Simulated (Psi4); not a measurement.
**Run report: ZnNH2, single-point calculation (part 1 of 2)**

- system: ZnNH2, multiplicity 2, SMILES [NH2][Zn]
- method: SCS-MP2/cc-pVQZ, UHF (Psi4 1.11)

The run did not end well. The geometry comes from this level: PBE0-D4/def2-TZVP.

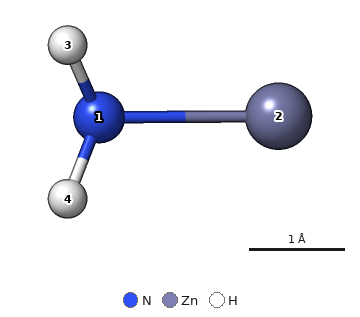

Fig. 1: The structure (ball-and-stick view, seen at a tilt; atoms are numbered from 1 in the order of the input). Sticks mark near contacts.

Input (job.dat):
```
memory 1600 mb

molecule system {
  0 2
  N
  Zn 1 1.892736
  H 1 1.016762 2 111.1437
  H 1 1.016705 3 106.03048 2 120.90504
  units angstrom
  symmetry c1
}

set basis cc-pVQZ
set reference uhf
set scf_type df
set freeze_core true
set mp2_type df

E, wfn = energy('scs-mp2', return_wfn=True)
print_variables()
```

Command:
```bash
psi4 -i job.dat -o job.out -n 1
```

Output:
```
Psi4 1.11 release

   => Loading Basis Set <=

    Name: CC-PVQZ
    Role: ORBITAL
    Keyword: BASIS

         ---------------------------------------------------------
                                   SCF
                              UHF Reference
                        1 Threads,   1525 MiB Core
         ---------------------------------------------------------

  ==> Geometry <==

    Molecular point group: c1
    Full point group: C1

    Geometry (in Angstrom), charge = 0, multiplicity = 2:

       Center              X                  Y                   Z               Mass
    ------------   -----------------  -----------------  -----------------  -----------------
         N            0.010569290154    -0.006371281892    -1.504251078211    14.003074004430
         ZN           0.010569290154    -0.006371281892     0.388484921789    63.929142010000
         H            0.010569290154     0.941940969050    -1.871005545612     1.007825032230
         H           -0.827862150612    -0.449268033983    -1.871081070368     1.007825032230

  Running in c1 symmetry.

  Rotational constants: A =      9.74821  B =      0.34501  C =      0.33857 [cm^-1]
  Rotational constants: A = 292244.00719  B =  10343.16695  C =  10150.02384 [MHz]
  Nuclear repulsion =   79.281900021107589

  Charge       = 0
  Multiplicity = 2
  Electrons    = 39
  Nalpha       = 20
  Nbeta        = 19

  ==> Algorithm <==

  SCF Algorithm Type is DF.
  DIIS enabled.
  MOM disabled.
  Fractional occupation disabled.
  Guess Type is SAD.
  Energy threshold   = 1.00e-08
  Density threshold  = 1.00e-08
  Integral threshold = 1.00e-12

  ==> Primary Basis <==

  Basis Set: CC-PVQZ
    Blend: CC-PVQZ
    Number of shells: 61
    Number of basis functions: 219
    Number of Cartesian functions: 280
    Spherical Harmonics?: true
    Max angular momentum: 5

   => Loading Basis Set <=

    Name: (CC-PVQZ AUX)
    Role: JKFIT
    Keyword: DF_BASIS_SCF

  ==> Integral Setup <==

  DFHelper Memory: AOs need 0.183 GiB; user supplied 1.118 GiB.
  SCF_SUBTYPE=INCORE selected. In-core MEM_DF algorithm will be used.
  Using in-core AOs.

  ==> MemDFJK: Density-Fitted J/K Matrices <==

    J tasked:                   Yes
    K tasked:                   Yes
    wK tasked:                   No
    Memory [MiB]:              1144
    Algorithm:                 Core
    Schwarz Cutoff:           1E-12
    Mask sparsity (%):       1.2177
    Fitting Condition:        1E-10

   => Auxiliary Basis Set <=

  Basis Set: (CC-PVQZ AUX)
    Blend: CC-PVQZ-JKFIT + DEF2-UNIVERSAL-JKFIT
    Number of shells: 112
    Number of basis functions: 472
    Number of Cartesian functions: 651
    Spherical Harmonics?: true
    Max angular momentum: 6

  Minimum eigenvalue in the overlap matrix is 2.6483953394E-04.
  Reciprocal condition number of the overlap matrix is 3.5398259896E-05.
    Using symmetric orthogonalization.

  ==> Pre-Iterations <==

  SCF Guess: Superposition of Atomic Densities via on-the-fly atomic UHF (no occupation information).

   -------------------------
    Irrep   Nso     Nmo
   -------------------------
     A        219     219
   -------------------------
    Total     219     219
   -------------------------

  ==> Iterations <==

                           Total Energy        Delta E     RMS |[F,P]|

   @DF-UHF iter SAD: -1829.05714101933540   -1.82906e+03   0.00000e+00
   @DF-UHF iter   1: -1831.40775367721949   -2.35061e+00   1.80232e-02 DIIS/ADIIS
   @DF-UHF iter   2: -1787.43463704216356    4.39731e+01   3.92304e-02 DIIS/ADIIS
   @DF-UHF iter   3: -1833.06980203556441   -4.56352e+01   4.82658e-03 DIIS/ADIIS
   @DF-UHF iter   4: -1833.43322691182948   -3.63425e-01   8.08418e-04 DIIS/ADIIS
   @DF-UHF iter   5: -1833.45070597555537   -1.74791e-02   4.26313e-04 DIIS/ADIIS
   @DF-UHF iter   6: -1833.45595253444367   -5.24656e-03   1.44416e-04 DIIS/ADIIS
   @DF-UHF iter   7: -1833.45749798182919   -1.54545e-03   8.12684e-05 DIIS
   @DF-UHF iter   8: -1833.45831450908372   -8.16527e-04   4.61420e-05 DIIS
   @DF-UHF iter   9: -1833.45877983807986   -4.65329e-04   2.99753e-05 DIIS
   @DF-UHF iter  10: -1833.45900546214239   -2.25624e-04   1.46230e-05 DIIS
   @DF-UHF iter  11: -1833.45904942818356   -4.39660e-05   7.10722e-06 DIIS
   @DF-UHF iter  12: -1833.45905331072481   -3.88254e-06   2.26546e-06 DIIS
   @DF-UHF iter  13: -1833.45905397120805   -6.60483e-07   1.00980e-06 DIIS
   @DF-UHF iter  14: -1833.45905410289947   -1.31691e-07   3.06293e-07 DIIS
   @DF-UHF iter  15: -1833.45905411227773   -9.37825e-09   9.51417e-08 DIIS
   @DF-UHF iter  16: -1833.45905411311401   -8.36280e-10   3.81465e-08 DIIS
   @DF-UHF iter  17: -1833.45905411330591   -1.91903e-10   1.31968e-08 DIIS
   @DF-UHF iter  18: -1833.45905411332956   -2.36469e-11   5.07305e-09 DIIS
  Energy and wave function converged.

  ==> Post-Iterations <==

   @Spin Contamination Metric:   1.002611222E-02
   @S^2 Expected:                7.500000000E-01
   @S^2 Observed:                7.600261122E-01
   @S   Expected:                5.000000000E-01
   @S   Observed:                5.000000000E-01

    Orbital Energies [Eh]
    ---------------------

    Alpha Occupied:

       1A   -353.322229     2A    -44.379120     3A    -38.943632
       4A    -38.943315     5A    -38.941183     6A    -15.508393
       7A     -5.657961     8A     -3.862130     9A     -3.861336
      10A     -3.858497    11A     -1.084271    12A     -0.807447
      13A     -0.807376    14A     -0.803902    15A     -0.803817
      16A     -0.800959    17A     -0.594757    18A     -0.498853
      19A     -0.388141    20A     -0.290366

    Alpha Virtual:

      21A      0.041893    22A      0.050474    23A      0.083520
      24A      0.111481    25A      0.183409    26A      0.190009
      27A      0.207619    28A      0.220567    29A      0.303423
      30A      0.386718    31A      0.400561    32A      0.445275
      33A      0.472342    34A      0.495080    35A      0.529115
      36A      0.529707    37A      0.584492    38A      0.601587
      39A      0.603438    40A      0.634231    41A      0.734792
      42A      0.767596    43A      0.774402    44A      0.807370
      45A      0.819610    46A      0.876581    47A      0.938238
      48A      1.041488    49A      1.112792    50A      1.136500
      51A      1.207672    52A      1.284581    53A      1.294391
      54A      1.311888    55A      1.412650    56A      1.610618
      57A      1.612839    58A      1.678203    59A      1.700254
      60A      1.766570    61A      1.773908    62A      1.800366
      63A      2.145537    64A      2.255881    65A      2.344138
      66A      2.353086    67A      2.368747    68A      2.459324
      69A      2.465330    70A      2.526135    71A      2.529672
      72A      2.568065    73A      2.602260    74A      2.635290
      75A      2.710150    76A      2.731599    77A      2.733793
      78A      2.745839    79A      2.760727    80A      2.801843
      81A      2.830265    82A      2.842935    83A      2.845924
      84A      2.925683    85A      2.960044    86A      2.986099
      87A      3.014834    88A      3.123446    89A      3.198724
      90A      3.203020    91A      3.226588    92A      3.352483
      93A      3.416098    94A      3.584087    95A      3.655367
      96A      3.719143    97A      3.956709    98A      4.062226
      99A      4.075980   100A      4.130165   101A      4.169966
     102A      4.325317   103A      4.425525   104A      4.706432
     105A      4.748932   106A      5.121397   107A      5.134688
     108A      5.288974   109A      5.325674   110A      5.597059
     111A      6.027695   112A      6.072712   113A      6.190173
     114A      6.273535   115A      6.446290   116A      6.555331
     117A      6.725348   118A      6.931977   119A      6.943235
     120A      7.069950   121A      7.231886   122A      7.307210
     123A      7.399859   124A      7.426518   125A      7.641592
     126A      7.709916   127A      7.719073   128A      7.813657
     129A      7.941628   130A      8.089057   131A      8.144707
     132A      8.155463   133A      8.256052   134A      8.316697
     135A      8.322798   136A      8.385960   137A      8.443940
     138A      8.494323   139A      8.557790   140A      8.564172
     141A      8.581006   142A      8.620462   143A      8.647159
     144A      8.650926   145A      8.709842   146A      8.717925
     147A      8.778208   148A      8.781163   149A      8.814412
     150A      8.858142   151A      8.924895   152A      8.972409
     153A      8.980029   154A      8.997863   155A      9.011701
     156A      9.017356   157A      9.017439   158A      9.026565
     159A      9.027988   160A      9.092385   161A      9.127701
     162A      9.219695   163A      9.373830   164A      9.421829
     165A      9.484683   166A      9.497980   167A      9.589308
     168A      9.896498   169A      9.926720   170A     10.053548
     171A     10.076278   172A     10.076406   173A     10.157150
     174A     10.193767   175A     10.431448   176A     10.673044
     177A     10.789266   178A     11.710310   179A     12.002809
     180A     12.106822   181A     12.126625   182A     12.199507
     183A     12.607940   184A     13.350687   185A     13.755253
     186A     14.591063   187A     15.574709   188A     15.591455
     189A     15.787202   190A     15.823826   191A     16.249807
     192A     24.020922   193A     24.020922   194A     24.025087
     195A     24.025089   196A     24.028045   197A     24.028046
     198A     24.030261   199A     24.030414   200A     24.033005
     201A     24.033180   202A     24.035021   203A     26.617583
     204A     26.618946   205A     26.645521   206A     26.650189
     207A     26.753690   208A     26.768820   209A     26.961719
     210A     29.973454   211A     29.973457   212A     29.979298
     213A     29.979472   214A     29.986222   215A     29.987436
     216A     30.006413   217A     30.011298   218A     30.043320
     219A     33.773044

    Beta Occupied:

       1A   -353.320436     2A    -44.378319     3A    -38.944337
       4A    -38.944076     5A    -38.940158     6A    -15.501276
       7A     -5.654070     8A     -3.861484     9A     -3.860924
      10A     -3.857551    11A     -1.063972    12A     -0.807052
      13A     -0.807038    14A     -0.804763    15A     -0.804755
      16A     -0.795825    17A     -0.590408    18A     -0.468638
      19A     -0.360862

    Beta Virtual:
```

The Psi4 run behind this (4 atoms in its input) was stopped at its time limit after 5.5 min of wall time on one thread of Intel Xeon Platinum 8581C (Emerald Rapids). The host was shared with other jobs.
